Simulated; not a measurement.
# Mg on Au(110): change of the work function

Wanted: Δφ(θ) for Mg/Au(110), starting from the hollow site.

Method: plane-wave DFT, PBE-D3(BJ), built-in PAW, in the first sound run; inputs show where later runs differ.

## Step 1: Starting point

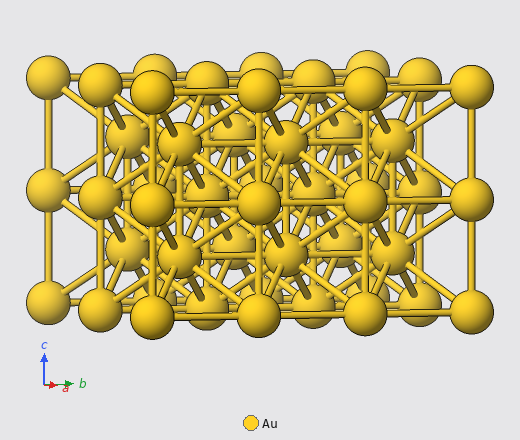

The starting structure, seen from the side, with the c axis up (gold yellow). 2×3×1 cells are drawn. Some periodic images of atoms are drawn too.

The cell holds 5 atoms: 5 Au. Its edges and angles: a = 4.080 Å, b = 2.885 Å, c = 23.770 Å, α = 90.0°, β = 90.0°, γ = 90.0°. Vacuum lies along c.

## Step 2: The clean slab

The bare slab comes first, as the zero from which every change is counted. The two lowest layers are held at bulk places and the upper ones relax. The dipole correction removes the false field that a one-sided slab makes across the periodic vacuum, so each face gets a flat vacuum level of its own.

Contents of input.yaml:

```yaml
crystal:
  lattice:
    - [4.08, 0.0, 0.0]
    - [0.0, 2.8849956672, 0.0]
    - [0.0, 0.0, 23.7699913345]
  atoms:
    - { symbol: Au, position: [0.0, 0.0, 0.3786286614] }
    - { symbol: Au, position: [0.5, 0.5, 0.4393143307] }
    - { symbol: Au, position: [0.0, 0.0, 0.5] }
    - { symbol: Au, position: [0.5, 0.5, 0.5606856693] }
    - { symbol: Au, position: [0.0, 0.0, 0.6213713386] }
kpoints:
  mp_grid: { grid: [7, 10, 1] }
hamiltonian:
  xc: pbe
  dispersion: d3bj
scf:
  occupations: { method: fermi_dirac, width: 0.1 }
  convergence: { dr2_threshold: 1.0e-08 }
efield:
  axis: 3
  dipole_correction: true
  ramp_position: 0.97
  ramp_width: 0.06
relax:
  f_tol: 0.02
  max_steps: 60
  constraints: [{ sites: [0, 1] }]
output:
  write_potential: true
  write_density: true
  volumetric_format: npy
```

Run with:

```
$ dft run input.yaml --threads 4 --pin off --max-ram 12288MiB --backend cpu --events-out ev --progress --plain --runs-dir out
```

Numbers of over 12 decimals in the logs are rounded to 6 here.

The program printed:

```text
Engine: dft, x86_64-unknown-linux-gnu
Pseudopotentials: kind: paw
Pseudopotential: Au, paw, valence charge 19, recommended cutoff 420 eV (normal), Au.paw
Functional definition: PBE
  parameter kappa = 0.804
  parameter beta = 0.066725
  exchange = pbe_x(kappa = kappa, mu = beta*pi^2/3)
  correlation = pbe_c(beta = beta)
Crystal: 5 atoms, lattice volume = 279.791 Å³
Basis set: ecut = 420 eV, 5463 PW (Γ), exchange–correlation on 60×40×320 points (8 copies of the dense FFT grid, shifted against one another)
Bands: 57, of which v1, the nominal top of the filled ones, is band 48 counted from 1 (47 counted from 0)
Symmetry: 4 space group operations
k-points: 24 of 70
Non-local potential: Au, projectors of the file, l = 0: 3, l = 1: 2, l = 2: 2, l = 3: 1
PAW form: soft (Blöchl's): semilocal exchange-correlation on the pseudo side does not see the compensation charge
PAW one-centre angular grid: Au, 590 points (default); XC on 64 Gauss nodes
Initial density: superposition of atomic densities (neutral atoms: chi_scale 0, normalization atom), corrected by the library's trained network
Initial wavefunctions: pseudopotential atomic-orbital guess
Functional: x = pbe(κ = 0.804, μ = 0.219515), c = pbe(β = 0.066725)
SCF iter   1: F=—  HF=-65747.498305 eV  |F-HF|=—  |Δ(HF+E_count)|=         —  Δρ=2.20e-3  dr2=1.01e-1  ethr=1.77e-3  p=0.000 e·Å  D=1.50e-13 V/Å  ΔV_dip=-0.00 eV  dr2_dipole=4.62e-8  V_vac-E_F(+/−)=4.69/4.69 eV  ⟨swp⟩=8.5  Hψ=5885  notcnv=0  defer=17
efield: sawtooth ramp at fractional position 0.9700 (set: `efield.ramp_position`, or a place that a band, a saddle search or an elastic batch's reference lends), width 0.0600; the density the first Hamiltonian is built on has a dipole p = 0.000 e·Å; the dipole correction subtracts the counter field D = 1.50e-13 V/Å, which shifts the + side's vacuum level by -0.00 eV against the − side's; the planar-averaged density in the ramp window peaks in size at 5.0e-6 e/Å³
preconditioner: auto → LDOS  [metal: Δε(μ)=0.060 eV  Ē_g=8.421 eV  σ=0.100 eV  W_gap=0.15  n_scr=52 (ndim 8)  ℏωp=16.5 eV  f_vac=0.631  D(μ)=1.71/eV (n_scr^D=6)  β→1.0]
SCF iter   2: F=—  HF=-65747.508266 eV  |F-HF|=—  |Δ(HF+E_count)|=   9.96e-3  Δρ=2.29e-3  dr2=4.74e-2  ethr=1.06e-4  p=-0.000 e·Å  D=-2.97e-5 V/Å  ΔV_dip=0.00 eV  dr2_dipole=9.21e-8  V_vac-E_F(+/−)=5.08/5.08 eV  ⟨swp⟩=2.6  Hψ=2728  notcnv=0  defer=55
SCF iter   3: F=—  HF=-65747.499508 eV  |F-HF|=—  |Δ(HF+E_count)|=   8.76e-3  Δρ=3.53e-4  dr2=2.35e-4  ethr=4.99e-5  p=-0.000 e·Å  D=-1.08e-5 V/Å  ΔV_dip=0.00 eV  dr2_dipole=1.53e-8  V_vac-E_F(+/−)=5.00/5.00 eV  ⟨swp⟩=2.0  Hψ=2070  notcnv=0  defer=55
SCF iter   4: F=—  HF=-65747.499506 eV  |F-HF|=—  |Δ(HF+E_count)|=   1.85e-6  Δρ=1.24e-4  dr2=4.41e-5  ethr=2.47e-7  p=-0.000 e·Å  D=-2.85e-6 V/Å  ΔV_dip=0.00 eV  dr2_dipole=1.31e-9  V_vac-E_F(+/−)=5.01/5.01 eV  ⟨swp⟩=3.5  Hψ=2949  notcnv=0  defer=55
SCF iter   5: F=—  HF=-65747.499494 eV  |F-HF|=—  |Δ(HF+E_count)|=   1.24e-5  Δρ=3.32e-5  dr2=3.75e-6  ethr=4.64e-8  p=-0.000 e·Å  D=-2.55e-7 V/Å  ΔV_dip=0.00 eV  dr2_dipole=5.89e-11  V_vac-E_F(+/−)=5.01/5.01 eV  ⟨swp⟩=2.0  Hψ=1975  notcnv=0  defer=55
SCF iter   6: F=—  HF=-65747.499532 eV  |F-HF|=—  |Δ(HF+E_count)|=   3.85e-5  Δρ=9.32e-6  dr2=2.35e-7  ethr=3.95e-9  p=-0.000 e·Å  D=-7.86e-8 V/Å  ΔV_dip=0.00 eV  dr2_dipole=9.82e-12  V_vac-E_F(+/−)=5.01/5.01 eV  ⟨swp⟩=2.3  Hψ=2263  notcnv=0  defer=54
SCF iter   7: F=—  HF=-65747.499533 eV  |F-HF|=—  |Δ(HF+E_count)|=   3.52e-7  Δρ=3.52e-6  dr2=6.05e-8  ethr=2.47e-10  p=0.000 e·Å  D=7.70e-10 V/Å  ΔV_dip=-0.00 eV  dr2_dipole=9.23e-14  V_vac-E_F(+/−)=5.01/5.01 eV  ⟨swp⟩=3.1  Hψ=2646  notcnv=0  defer=54
SCF iter   8: F=-65747.499533 eV  HF=-65747.499533 eV  |F-HF|=2.29e-8  |Δ(HF+E_count)|=   9.04e-9  Δρ=8.33e-7  dr2=1.68e-9  ethr=1.05e-11  p=-0.000 e·Å  D=-1.58e-9 V/Å  ΔV_dip=0.00 eV  dr2_dipole=1.27e-14  V_vac-E_F(+/−)=5.01/5.01 eV  ⟨swp⟩=8.2  Hψ=9797  notcnv=0
SCF 1 converged in 8 iterations: F = -65747.499533 eV  dr2 = 1.68e-9
  greatest PAW one-centre occupation: 1.000 electrons in one spin orbital (limit 2), on the Au atom at site 1 (counted from 0), in its partial waves of l = 0
relax step   1: F+E_penalty+E_count = -65747.49953287 eV  Δ(F+E_penalty+E_count) = +0.000e0 eV  max|allowed force component| = 5.948e-1 eV/Å  Δτ_max = 0.0000 Å  (8 SCF iters, accepted)
Initial density: handed on by an earlier stage of this run
Initial wavefunctions: those handed on with the density
iter 1 solved again at ethr=7.27e-5 eV; its pass at ethr=3.10e-3 eV (dr2=6.91e-2 eV) is discarded
SCF iter   1: F=—  HF=-65747.549568 eV  |F-HF|=—  |Δ(HF+E_count)|=         —  Δρ=4.60e-3  dr2=6.65e-2  ethr=7.27e-5  p=0.000 e·Å  D=1.10e-6 V/Å  ΔV_dip=-0.00 eV  dr2_dipole=5.53e-3  V_vac-E_F(+/−)=5.03/5.03 eV  ⟨swp⟩=1.9  Hψ=5541  notcnv=0  defer=53
efield: sawtooth ramp at fractional position 0.9700 (set: `efield.ramp_position`, or a place that a band, a saddle search or an elastic batch's reference lends), width 0.0600; the density the first Hamiltonian is built on has a dipole p = 0.000 e·Å; the dipole correction subtracts the counter field D = 1.10e-6 V/Å, which shifts the + side's vacuum level by -0.00 eV against the − side's; the planar-averaged density in the ramp window peaks in size at 4.1e-6 e/Å³
preconditioner: auto → LDOS  [metal: Δε(μ)=0.059 eV  Ē_g=8.444 eV  σ=0.100 eV  W_gap=0.14  n_scr=52 (ndim 8)  ℏωp=16.5 eV  f_vac=0.628  D(μ)=1.65/eV (n_scr^D=6)  β→1.0]
SCF iter   2: F=—  HF=-65747.551124 eV  |F-HF|=—  |Δ(HF+E_count)|=   1.56e-3  Δρ=2.86e-3  dr2=6.85e-2  ethr=7.00e-5  p=0.006 e·Å  D=3.73e-3 V/Å  ΔV_dip=-0.09 eV  dr2_dipole=7.51e-3  V_vac-E_F(+/−)=4.91/5.00 eV  ⟨swp⟩=2.0  Hψ=2482  notcnv=0  defer=53
SCF iter   3: F=—  HF=-65747.536897 eV  |F-HF|=—  |Δ(HF+E_count)|=   1.42e-2  Δρ=6.08e-4  dr2=1.09e-3  ethr=7.00e-5  p=0.001 e·Å  D=4.79e-4 V/Å  ΔV_dip=-0.01 eV  dr2_dipole=1.56e-5  V_vac-E_F(+/−)=5.00/5.01 eV  ⟨swp⟩=2.0  Hψ=2135  notcnv=0  defer=53
SCF iter   4: F=—  HF=-65747.536687 eV  |F-HF|=—  |Δ(HF+E_count)|=   2.10e-4  Δρ=2.15e-4  dr2=1.67e-4  ethr=1.15e-6  p=0.001 e·Å  D=6.55e-4 V/Å  ΔV_dip=-0.02 eV  dr2_dipole=1.87e-6  V_vac-E_F(+/−)=4.98/5.00 eV  ⟨swp⟩=2.8  Hψ=2601  notcnv=0  defer=53
SCF iter   5: F=—  HF=-65747.536659 eV  |F-HF|=—  |Δ(HF+E_count)|=   2.74e-5  Δρ=5.17e-5  dr2=9.60e-6  ethr=1.76e-7  p=0.001 e·Å  D=5.55e-4 V/Å  ΔV_dip=-0.01 eV  dr2_dipole=5.67e-7  V_vac-E_F(+/−)=4.99/5.00 eV  ⟨swp⟩=2.0  Hψ=1971  notcnv=0  defer=53
SCF iter   6: F=—  HF=-65747.536667 eV  |F-HF|=—  |Δ(HF+E_count)|=   7.46e-6  Δρ=1.31e-5  dr2=7.04e-7  ethr=1.01e-8  p=0.001 e·Å  D=5.29e-4 V/Å  ΔV_dip=-0.01 eV  dr2_dipole=4.95e-8  V_vac-E_F(+/−)=4.99/5.00 eV  ⟨swp⟩=2.1  Hψ=2194  notcnv=0  defer=57
SCF iter   7: F=—  HF=-65747.536667 eV  |F-HF|=—  |Δ(HF+E_count)|=   3.18e-7  Δρ=3.31e-6  dr2=2.68e-8  ethr=7.41e-10  p=0.001 e·Å  D=5.31e-4 V/Å  ΔV_dip=-0.01 eV  dr2_dipole=1.79e-10  V_vac-E_F(+/−)=4.99/5.00 eV  ⟨swp⟩=2.3  Hψ=2256  notcnv=0  defer=57
SCF iter   8: F=-65747.536667 eV  HF=-65747.536667 eV  |F-HF|=9.07e-9  |Δ(HF+E_count)|=   9.34e-8  Δρ=8.79e-7  dr2=2.45e-9  ethr=1.05e-11  p=0.001 e·Å  D=5.35e-4 V/Å  ΔV_dip=-0.01 eV  dr2_dipole=8.29e-12  V_vac-E_F(+/−)=4.99/5.00 eV  ⟨swp⟩=10.1  Hψ=9586  notcnv=0
SCF 2 converged in 8 iterations: F = -65747.536667 eV  dr2 = 2.45e-9
relax step   2: F+E_penalty+E_count = -65747.53666716 eV  Δ(F+E_penalty+E_count) = -3.713e-2 eV  max|allowed force component| = 1.399e-1 eV/Å  Δτ_max = 0.1948 Å  (8 SCF iters, accepted)
SCF iter   1: F=—  HF=-65747.539784 eV  |F-HF|=—  |Δ(HF+E_count)|=         —  Δρ=1.02e-3  dr2=2.94e-3  ethr=3.25e-5  p=0.001 e·Å  D=5.36e-4 V/Å  ΔV_dip=-0.01 eV  dr2_dipole=9.93e-5  V_vac-E_F(+/−)=4.98/5.00 eV  ⟨swp⟩=3.3  Hψ=3317  notcnv=0  defer=57
efield: sawtooth ramp at fractional position 0.9700 (set: `efield.ramp_position`, or a place that a band, a saddle search or an elastic batch's reference lends), width 0.0600; the density the first Hamiltonian is built on has a dipole p = 0.001 e·Å; the dipole correction subtracts the counter field D = 5.36e-4 V/Å, which shifts the + side's vacuum level by -0.01 eV against the − side's; the planar-averaged density in the ramp window peaks in size at 3.7e-6 e/Å³
preconditioner: auto → LDOS  [metal: Δε(μ)=0.035 eV  Ē_g=8.447 eV  σ=0.100 eV  W_gap=0.09  n_scr=52 (ndim 8)  ℏωp=16.5 eV  f_vac=0.629  D(μ)=1.66/eV (n_scr^D=6)  β→1.0]
SCF iter   2: F=—  HF=-65747.539974 eV  |F-HF|=—  |Δ(HF+E_count)|=   1.90e-4  Δρ=6.51e-4  dr2=3.33e-3  ethr=3.09e-6  p=0.000 e·Å  D=2.36e-5 V/Å  ΔV_dip=-0.00 eV  dr2_dipole=1.91e-4  V_vac-E_F(+/−)=5.01/5.01 eV  ⟨swp⟩=2.2  Hψ=2721  notcnv=0  defer=57
SCF iter   3: F=—  HF=-65747.539280 eV  |F-HF|=—  |Δ(HF+E_count)|=   6.93e-4  Δρ=1.74e-4  dr2=1.16e-4  ethr=3.09e-6  p=0.001 e·Å  D=5.87e-4 V/Å  ΔV_dip=-0.01 eV  dr2_dipole=7.88e-7  V_vac-E_F(+/−)=4.99/5.00 eV  ⟨swp⟩=2.0  Hψ=2147  notcnv=0  defer=57
SCF iter   4: F=—  HF=-65747.539250 eV  |F-HF|=—  |Δ(HF+E_count)|=   3.01e-5  Δρ=5.69e-5  dr2=1.29e-5  ethr=1.22e-7  p=0.001 e·Å  D=4.70e-4 V/Å  ΔV_dip=-0.01 eV  dr2_dipole=5.96e-7  V_vac-E_F(+/−)=4.99/5.00 eV  ⟨swp⟩=3.5  Hψ=2971  notcnv=0  defer=57
SCF iter   5: F=—  HF=-65747.539237 eV  |F-HF|=—  |Δ(HF+E_count)|=   1.28e-5  Δρ=1.17e-5  dr2=5.25e-7  ethr=1.35e-8  p=0.001 e·Å  D=4.59e-4 V/Å  ΔV_dip=-0.01 eV  dr2_dipole=2.87e-8  V_vac-E_F(+/−)=4.99/5.00 eV  ⟨swp⟩=2.2  Hψ=2031  notcnv=0  defer=57
SCF iter   6: F=—  HF=-65747.539276 eV  |F-HF|=—  |Δ(HF+E_count)|=   3.89e-5  Δρ=3.40e-6  dr2=4.80e-8  ethr=5.53e-10  p=0.001 e·Å  D=4.56e-4 V/Å  ΔV_dip=-0.01 eV  dr2_dipole=2.44e-9  V_vac-E_F(+/−)=4.99/5.00 eV  ⟨swp⟩=2.5  Hψ=2681  notcnv=0  defer=57
SCF iter   7: F=-65747.539276 eV  HF=-65747.539276 eV  |F-HF|=8.92e-9  |Δ(HF+E_count)|=   3.53e-8  Δρ=6.41e-7  dr2=1.22e-9  ethr=1.05e-11  p=0.001 e·Å  D=4.51e-4 V/Å  ΔV_dip=-0.01 eV  dr2_dipole=5.03e-11  V_vac-E_F(+/−)=4.99/5.00 eV  ⟨swp⟩=10.3  Hψ=9589  notcnv=0
SCF 3 converged in 7 iterations: F = -65747.539276 eV  dr2 = 1.22e-9
relax step   3: F+E_penalty+E_count = -65747.53927639 eV  Δ(F+E_penalty+E_count) = -2.609e-3 eV  max|allowed force component| = 7.606e-3 eV/Å  Δτ_max = 0.0436 Å  (7 SCF iters, accepted)
NSCF: frozen V_eff on 24 k-points
the band table was solved once a step of the walk had ended and its energy, with any forces and stress, was formed, with the checks that follow a solve (7587 applications of the Hamiltonian). They found nothing against the state; the energy, forces and stress were not computed again (output.eigenvalues in the input reference)
WARN: The output density's exchange-correlation potential varies sharply where the density is thin. Do not read a vacuum level from v_tot or v_xc, or from such a field of the output density. On a cell that repeats whose density bears no net charge and no dipole along the vacuum's axis use v_es (v_loc + v_h of the components); under efield.dipole_correction with no amplitude use v_es + v_field, which holds any externa [...]
SCF converged after 7 iterations
Free energy (F): -65747.539276 eV
Harris-Foulkes:  -65747.539276 eV  (|F-HF|=8.92e-9)
Internal energy: -65747.485403 eV  (E = F + TS)
E sigma→0 (E₀):  -65747.512340 eV
Entropy (-TS):   -0.053873 eV (-10.775 meV/atom)
Fermi energy:    2.742410 eV
Dipole field:    D = 0.000443 V/Å  (p = 0.000685 e·Å, saw-weighted, corrected)
Work function:   Φ+ = 4.9927 eV   Φ− = 5.0033 eV
Levels:          The Fermi level and band energies are counted from a zero that moves with the ramp; work functions are not
--- Per-component energies (eV) ---
  E_band       = -2688.933894
  E_kinetic    = 3021.960441
  E_local      = -141088.380457  (includes V_loc(G=0)·N_el)
  E_nonlocal   = 372.510073
  E_hartree    = 69093.247936
  E_xc         = -1136.620791
  E_vxc        = -1371.213969  (∫ρ·V_xc dr)
  E_paw        = -48534.899057  (= ΣΔE_a)
  E_vpaw       = -1810.319169  (= ΣTr[D̂ρ^β])
  E_aug_tail   = 0.007268  (compensation charges beyond the density's cutoff)
  E_efield     = 0.000000  (sawtooth field / dipole correction)
  E_vefield    = -0.002164  (∫n·V_field dr)
  E_ewald      = 52526.917499
  E_disp       = -2.228316  (pairwise vdW)
  E_smearing   = -0.053873  (= −TS)
  E_closure    = 0.000000  (closes the sum)
  Σ components = -65747.539276   (vs F -65747.539276, Δ=0.00e0)
--- Forces (eV/Å), atoms counted from 1 ---
  atom   1  Au     0.00000000    -0.00000000     0.23919248
  atom   2  Au     0.00000000     0.00000000    -0.24489553
  atom   3  Au    -0.00000000     0.00000000    -0.00193527
  atom   4  Au    -0.00000000    -0.00000000     0.00760591
  atom   5  Au    -0.00000000    -0.00000000     0.00003511
  max |Σ_I F_I| component: 2.69e-6 eV/Å
--- Band table (eV; the first three rows and the last of 24) ---
  k-point 0: bands = [... 44 lower, 0.7999, 0.9447, 1.2149, 1.3743, 3.2606, 5.4145, 5.9909, 7.4643, ... 5 higher]
  k-point 1: bands = [... 44 lower, 0.6986, 0.9663, 1.1346, 1.4772, 3.5019, 6.0125, 6.2101, 7.6552, ... 5 higher]
  k-point 2: bands = [... 44 lower, 0.6334, 0.8904, 1.2160, 1.7784, 4.1396, 6.7669, 7.4253, 8.0624, ... 5 higher]
  k-point 23: bands = [... 44 lower, 1.1509, 3.2715, 3.4744, 5.5699, 5.6458, 6.2417, 6.2986, 6.6329, ... 5 higher]
--- Relaxed structure (3 steps of the walk, 3 accepted, 0 SCFs on fresh bases) ---
  F+E_penalty+E_count = -65747.53927639 eV   max|allowed force component| = 7.606e-3 eV/Å
  atoms:
    - { symbol: Au, position: [0.0, 0.0, 0.3786286614] }
    - { symbol: Au, position: [0.5, 0.500000, 0.439314] }
    - { symbol: Au, position: [0, 0, 0.501963] }
    - { symbol: Au, position: [0.5, 0.500000, 0.567048] }
    - { symbol: Au, position: [0, 0, 0.623866] }
```

It took 31 s on 4 threads of Intel Xeon Platinum 8259CL at 2.50GHz (Skylake/Cascade Lake), shared host; peak memory 0.81 GiB; 1.9 min of CPU time.

Relaxation path:

```tsv
step	energy less that of the first step (eV)	largest force component (eV/Å)
1	0.0000	0.5948
2	-0.0371	0.1399
3	-0.0397	0.0076
```

Forces are held to the 4 operations that the run works with; a distortion that breaks them can't arise in this run.

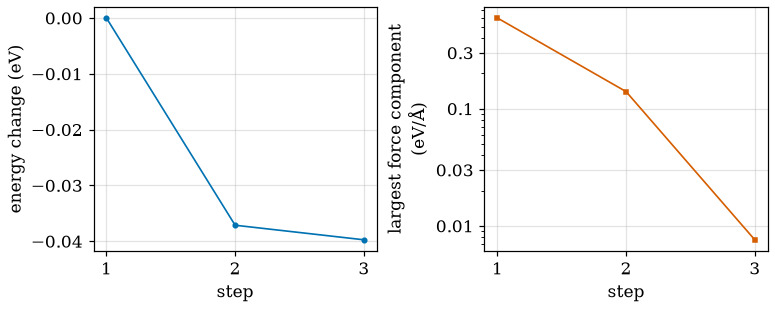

Energy and largest force along the relaxation.

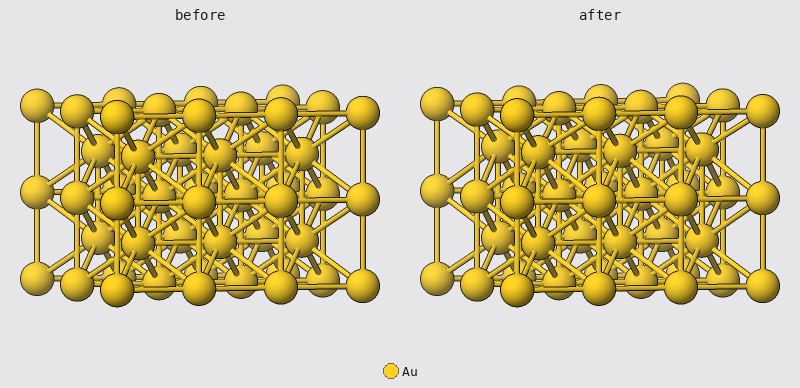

Before and after, at one scale.

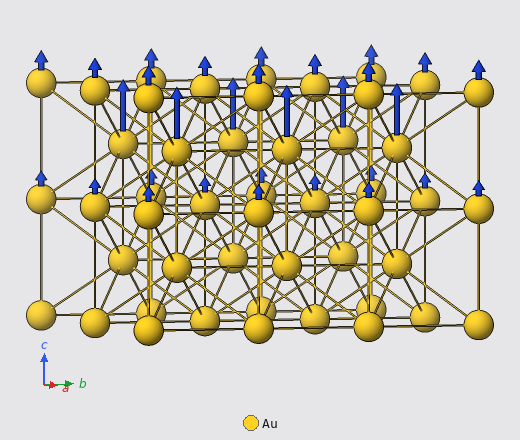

Displacements in the relaxation, exaggerated; the longest in the cell stands for 0.15 Å. 2×3×1 cells are drawn. Some periodic images of atoms are drawn too.

The atoms that moved most (Å):

```tsv
atom	dx	dy	dz	length
Au4	0.000	0.000	0.151	0.151
Au5	0.000	0.000	0.059	0.059
Au3	0.000	0.000	0.047	0.047
```

Final coordinates:

```xyz
5
Lattice="4.0800 0.0000 0.0000 0.0000 2.8850 0.0000 0.0000 0.0000 23.7700" Properties=species:S:1:pos:R:3
Au    0.0000    0.0000    9.0000
Au    2.0400    1.4425   10.4425
Au    0.0000    0.0000   11.9317
Au    2.0400    1.4425   13.4787
Au    0.0000    0.0000   14.8293
```

Numbers from this step:

| Item | Value |
| --- | --- |
| energy at zero smearing | -65747.5123 eV |
| work function, upper face | 4.993 eV |
| dipole along the normal | 6.85e-4 e·Å |

Running mean over 1.442 Å of the planar mean; the ramp of the sawtooth is left out. The electron's electrostatic potential energy less the Fermi level by z:

```tsv
z (Å)	electron's electrostatic potential energy less the Fermi level (eV)
4	5.00
6	4.99
8	0.726
10	-8.33
12	-8.06
14	-9.07
16	2.02
18	4.98
20	4.99
```

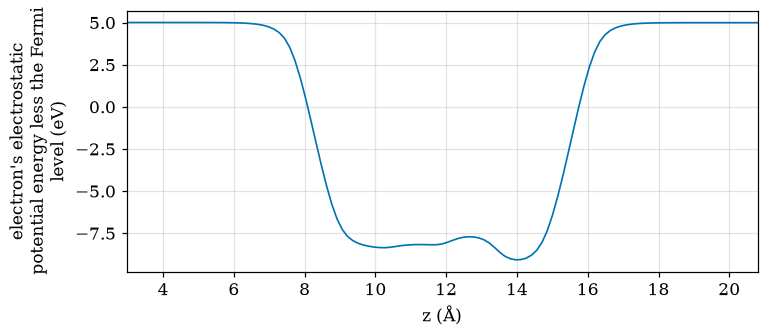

Electron's electrostatic potential energy less the Fermi level against z.

The relaxation took 3 steps and lowered the energy by 0.040 eV; the largest force on the free atoms ends at 0.0076 eV/Å.

The work function of the upper face is 4.99 eV.

[end of part 1 of 6]

[Logs are printed without paths, hosts, clocks, repeated set-up lines and the standing remarks that a program may print on its own settings, such as how far it seeks lower states.]

[Hosts, paths, dates, database ids (printed as entryN), source tags and the programs' standing remarks are cut or masked in the printed files.]

[Maps of the electrostatic potential energy from the program leave out the sawtooth potential of an applied field or a dipole correction, so their vacuum need not be flat; planar profiles and work functions include it.]
